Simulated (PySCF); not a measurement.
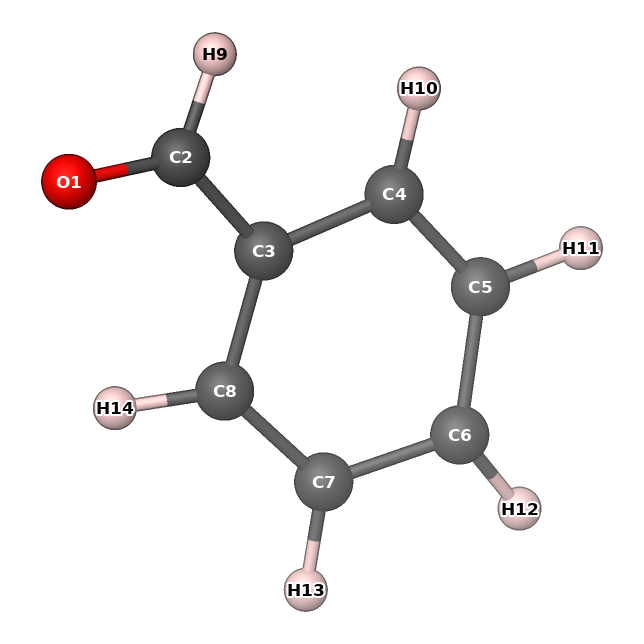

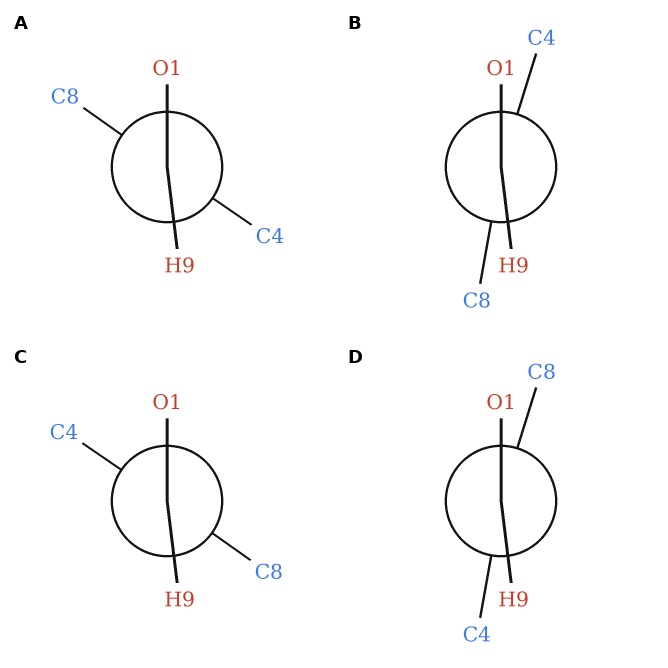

Atoms fade into the background with distance from the viewer. Bonds that would overlap in a projection are set slightly apart. Geometry: a frame of a GFN2-xTB molecular-dynamics simulation, not a minimum.

Question: Which Newman projection shows the view along C2–C3, with C2 in front?

Answer: D. The torsion angle O1–C2–C3–C4 is −176°, antiperiplanar (anti).

The PBE0/pcSseg-1 NMR shielding run behind this (14 atoms in its input) took 17 s of wall time on one thread of Arm Neoverse V1, with a peak memory of 0.76 GiB. The host was shared with other jobs.
